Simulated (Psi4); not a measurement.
**r2SCAN/aug-cc-pVDZ run of CH2ClN (SMILES [H]/N=C/Cl)**

What is the vertical electron affinity of CH2ClN at r2SCAN/aug-cc-pVDZ? 

Program for the calculation: Psi4 1.11.

2 further runs of the same task are left out: 2 set aside as unsound or not needed.

## Step 1: The structure to begin with

CH2ClN has 5 atoms, charge 0, and is taken as a singlet. SMILES: `[H]/N=C/Cl`. The coordinates come from a PBE0-D4/def2-TZVP relaxation.

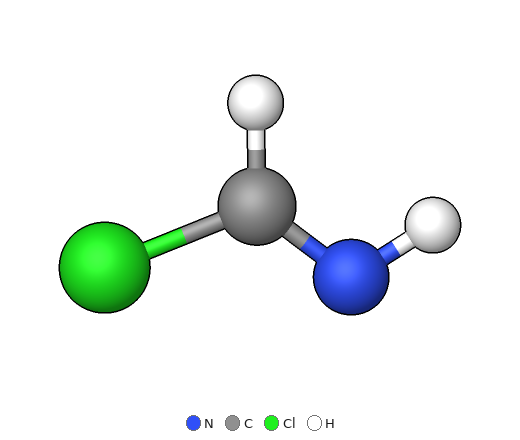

Viewed from a chosen angle; nitrogen blue, carbon grey, chlorine green, hydrogen white.

## Step 2: Energy and forces at r2SCAN/aug-cc-pVDZ

ch2cln.py

```python
import psi4

psi4.set_memory(1600000000)
psi4.set_num_threads(1)
psi4.set_output_file('psi4.out', False)

mol = psi4.geometry("""
0 1
N     -0.754800    -0.588400    -0.272200
C      0.240900     0.066200     0.096600
Cl     1.513100    -0.680300     0.999000
H     -1.400600     0.006400    -0.789200
H      0.451300     1.122600    -0.075600
symmetry c1
no_reorient
no_com
""")

options = {'puream': True, 'e_convergence': 1e-09, 'd_convergence': 1e-08, 'scf_type': 'pk', 'dft_radial_points': 99, 'dft_spherical_points': 590}
psi4.set_options(options)

e_tot, wfn = psi4.gradient('r2scan/aug-cc-pVDZ', return_wfn=True)
psi4.oeprop(wfn, 'DIPOLE', 'MAYER_INDICES', 'WIBERG_LOWDIN_INDICES')
print('gradient / Eh bohr^-1')
print(e_tot.np.round(6))
print(f'energy = {wfn.energy():.10f} Eh')
```

Started as:

```sh
python ch2cln.py
```

psi4.out:

```text
[...]
  Running in c1 symmetry.
[...]
  Nuclear repulsion =   89.884976233835403
[...]
  Multiplicity = 1
[...]
  Nalpha       = 16
  Nbeta        = 16
[...]
    Number of basis functions: 91
[...]
   @RKS iter   1:  -553.80842428637357    5.15557e-02   9.38458e-03 DIIS/ADIIS
[...]
   @RKS iter  12:  -554.17362059012487   -1.48930e-11   5.08150e-09 DIIS
[...]
    Orbital Energies [Eh]
    ---------------------
    Doubly Occupied:
       1A   -101.225247     2A    -14.193614     3A    -10.162105
       4A     -9.388861     5A     -7.133723     6A     -7.124825
       7A     -7.123369     8A     -0.924540     9A     -0.817564
      10A     -0.583604    11A     -0.514471    12A     -0.425070
      13A     -0.378673    14A     -0.301989    15A     -0.287462
      16A     -0.273266
[...]
  @RKS Final Energy:  -554.17362059012487
   => Energetics <=
    Nuclear Repulsion Energy =             89.8849762338354026
    One-Electron Energy =                -940.0749231581929735
    Two-Electron Energy =                 337.2195152220587602
    DFT Exchange-Correlation Energy =     -41.2031888878260659
    Empirical Dispersion Energy =           0.0000000000000000
    VV10 Nonlocal Energy =                  0.0000000000000000
    Total Energy =                       -554.1736205901248695
[...]
  -Total Gradient:
     Atom            X                  Y                   Z
    ------   -----------------  -----------------  -----------------
       1        0.012273502116     0.013994835788     0.002935815268
       2       -0.004794390834    -0.010445986122     0.000214750987
       3       -0.007349183898     0.004326311522    -0.005220072947
       4        0.002549878243    -0.003074039654     0.002233687861
       5       -0.001847177711    -0.005493189350     0.000481848868
[...]
 Multipole Moments:
 ------------------------------------------------------------------------------------
     Multipole            Electronic (a.u.)      Nuclear  (a.u.)        Total (a.u.)
 ------------------------------------------------------------------------------------
 L = 1.  Multiply by 2.5417464519 to convert [e a0] to [Debye]
 Dipole X            :        -39.7235469           39.5617944           -0.1617525
 Dipole Y            :         27.6640334          -26.7541756            0.9098579
 Dipole Z            :        -28.2903856           27.9535847           -0.3368009
 Magnitude           :                                                    0.9835853
[...]
```

The script printed:

```text
Memory set to   1.490 GiB by Python driver.
  Threads set to 1 by Python driver.
gradient / Eh bohr^-1
[[ 0.012274  0.013995  0.002936]
 [-0.004794 -0.010446  0.000215]
 [-0.007349  0.004326 -0.00522 ]
 [ 0.00255  -0.003074  0.002234]
 [-0.001847 -0.005493  0.000482]]
energy = -554.1736205901 Eh
```

Wall time 36 s (1 thread of AMD EPYC 9R45 (Zen 5), shared host); peak memory 1.1 GiB.

## Step 3: The doublet anion: a single-point energy at U-r2SCAN/aug-cc-pVDZ

calc.inp

```
memory 1600 MB

molecule {
  -1 2
  N     -0.754800    -0.588400    -0.272200
  C      0.240900     0.066200     0.096600
  Cl     1.513100    -0.680300     0.999000
  H     -1.400600     0.006400    -0.789200
  H      0.451300     1.122600    -0.075600
  symmetry c1
  no_reorient
  no_com
}

set {
  basis aug-cc-pVDZ
  reference uks
  puream true
  e_convergence 1e-09
  d_convergence 1e-08
  scf_type pk
  dft_radial_points 99
  dft_spherical_points 590
  maxiter 200
}

e_tot, wfn = energy("r2scan", return_wfn=True)
oeprop(wfn, "MULLIKEN_CHARGES", "LOWDIN_CHARGES", "WIBERG_LOWDIN_INDICES", title="R2SCAN")
```

Started as:

```sh
psi4 calc.inp calc.out -n 1
```

calc.out (excerpt; [...] marks lines left out):

```text
[...]
  Running in c1 symmetry.
[...]
  Nuclear repulsion =   89.884976233835403
[...]
  Multiplicity = 2
[...]
  Nalpha       = 17
  Nbeta        = 16
[...]
    Number of basis functions: 91
[...]
   @UKS iter   1:  -553.48845564128044    3.71524e-01   1.19965e-02 ADIIS/DIIS
[...]
   @UKS iter  21:  -554.15445142906765    6.82121e-13   6.40619e-09 DIIS
[...]
   @S^2 Observed:                7.501383738E-01
[...]
  @UKS Final Energy:  -554.15445142906765
   => Energetics <=
    Nuclear Repulsion Energy =             89.8849762338354026
    One-Electron Energy =                -944.3151651673686047
    Two-Electron Energy =                 341.5665262636010766
    DFT Exchange-Correlation Energy =     -41.2907887591355660
    Empirical Dispersion Energy =           0.0000000000000000
    VV10 Nonlocal Energy =                  0.0000000000000000
    Total Energy =                       -554.1544514290676489
[...]
 Multipole Moments:
 ------------------------------------------------------------------------------------
     Multipole            Electronic (a.u.)      Nuclear  (a.u.)        Total (a.u.)
 ------------------------------------------------------------------------------------
 L = 1.  Multiply by 2.5417464519 to convert [e a0] to [Debye]
 Dipole X            :        -38.6245700           39.5617944            0.9372243
 Dipole Y            :         24.8458699          -26.7541756           -1.9083057
 Dipole Z            :        -26.8847251           27.9535847            1.0688596
 Magnitude           :                                                    2.3795968
[...]
  Mulliken Charges: (a.u.)
   Center  Symbol    Alpha    Beta     Spin     Total
       1     N     4.02039  3.64041  0.37998 -0.66081
       2     C     0.92161  2.77393 -1.85232  2.30446
       3    CL     8.58807  8.58472  0.00335 -0.17279
       4     H     1.53145  0.46093  1.07052 -0.99238
       5     H     1.93848  0.54001  1.39847 -1.47848
   Total alpha = 17.00000, Total beta = 16.00000, Total charge = -1.00000
  Lowdin Charges: (a.u.)
   Center  Symbol    Alpha    Beta     Spin     Total
       1     N     3.47741  3.44384  0.03357  0.07875
[...]
```

It took 80 s on 1 thread of AMD EPYC 9R45 (Zen 5), shared host; peak memory 1 GiB.

## Step 4: Results

At r2SCAN/aug-cc-pVDZ:

| quantity | value |
| --- | --- |
| singlet CH2ClN: total energy | -554.17362 Eh |
| singlet CH2ClN: dipole moment | 2.50 D |
| singlet CH2ClN: HOMO energy | -7.44 eV |
| singlet CH2ClN: LUMO energy | -1.72 eV |
| singlet CH2ClN: HOMO–LUMO gap | 5.71 eV |
| singlet CH2ClN: largest force on an atom | 0.969 eV/Å |
| doublet anion: total energy | -554.15445 Eh |
| doublet anion: HOMO energy (highest over α and β) | 1.84 eV |
| doublet anion: LUMO energy (lowest over α and β) | 1.98 eV |
| doublet anion: ⟨S²⟩ | 0.750 |
| vertical electron affinity (to the doublet anion) | -0.522 eV |

**Reading.** The anion lies 0.52 eV (12.0 kcal/mol) above the neutral: the electron isn't bound at this level, and such a value depends on the basis. The largest force (singlet CH2ClN) is 0.97 eV/Å: the shape isn't a stationary point for this species at this level. Mulliken charges (doublet anion) run from -1.48 on H5 to +2.30 on C2; in a basis this large or diffuse they mean little. The HOMO (doublet anion) lies at positive energy, 1.84 eV, as semi-local functionals often give for anions; only total energies tell whether the electron is bound.
